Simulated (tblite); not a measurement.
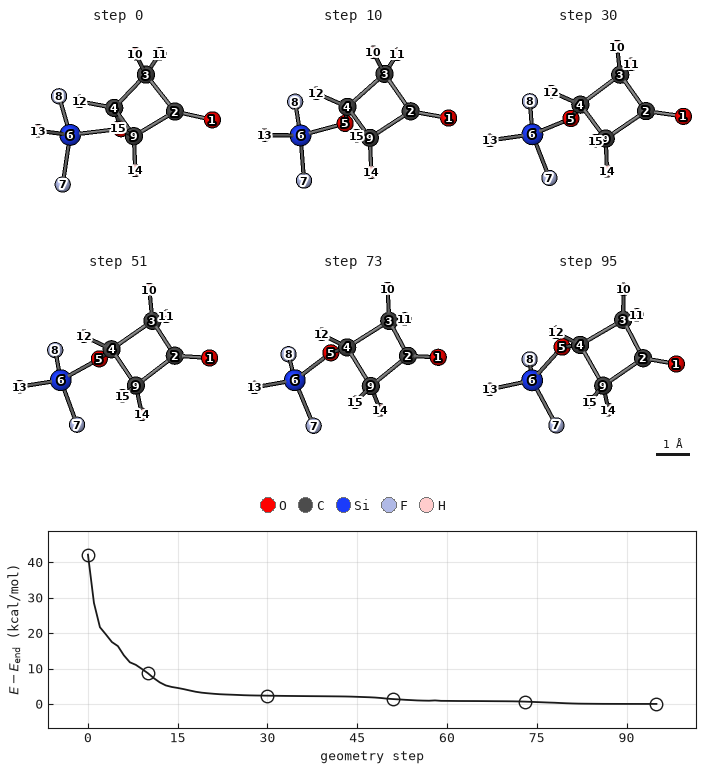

Frames of a relaxation of C₄H₆F₂O₂Si, marked on the history of the run. Style: ball-and-stick. Shown from a free direction.

Theory: GFN2-xTB geometry optimisation, gas phase (tblite 0.8.0). 

### Describe the path.

Over 95 geometry steps the energy falls by 42.1 kcal/mol. The largest move after the best rigid fit is that of O5, 1.26 Å. Largest moves by element: O 1.26 Å, H 0.95 Å, F 0.93 Å, C 0.42 Å, Si 0.27 Å. Near-neighbour distances that change, for instance: C4–Si6 2.468 → 2.770 Å, O5–Si6 1.726 → 1.595 Å, Si6–F7 1.684 → 1.598 Å, Si6–F8 1.666 → 1.585 Å. Bond angles that change, for instance: C4–O5–Si6 104.7° → 135.9°, O5–Si6–H13 107.4° → 118.1°, O5–C4–C9 107.2° → 117.2°. Among other motions, torsion angles change about O5–Si6 by about 80°, C4–O5 by about 75°, C2–C9 by about 45°. From step 0 to 10: O and H atoms move most (0.38 Å), energy −33.4 kcal/mol. From step 10 to 30: H13 moves most (0.51 Å), energy −6.36 kcal/mol. From step 30 to 51: O1 moves most (0.48 Å), energy −0.96 kcal/mol. From step 51 to 73: O and H atoms move most (0.35 Å), energy −0.72 kcal/mol. From step 73 to 95: O and F atoms move most (0.38 Å), energy −0.66 kcal/mol.

Run time: the GFN2-xTB geometry optimisation behind this (15 atoms in its input) needed 1.1 s on one thread of Arm Neoverse N1, with a peak memory of 0.18 GiB. The host was shared with other jobs, which can slow a run.
